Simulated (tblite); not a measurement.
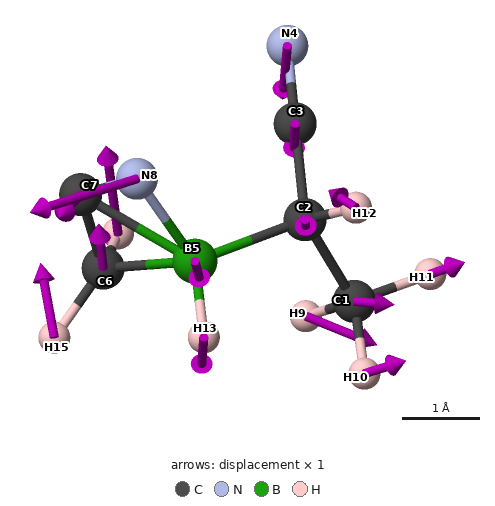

A relaxation of C5H7BN2. The starting structure is drawn; purple arrows show the displacements, at their true length. The two geometries are superimposed by the best rigid fit.

A ball-and-stick model, seen at a tilt.

Theory: GFN2-xTB geometry optimisation, gas phase in tblite 0.8.0. 

Question: What happened in the run?

Answer: Over 126 geometry steps the energy falls by 155.1 kJ/mol. An N atom moves most after the best rigid fit: 1.80 Å. By element the largest moves are N 1.80 Å, H 1.59 Å, C 0.91 Å, B 0.70 Å. Among the contacts that change: B–N 1.529 → 3.439 Å, B–C 1.733 → 2.467 Å, B–C 1.644 → 1.586 Å, C–N 1.172 → 1.144 Å. Bonds break: B–N (1.53 → 3.44 Å). Bond angles that change, for instance: C–C–N 121.2° → 178.6°, B–C–C 68.7° → 109.2°, H–C–H 120.2° → 108.0°. Cost: 1.1 s on 1 thread of Arm Neoverse N1, on a shared host.
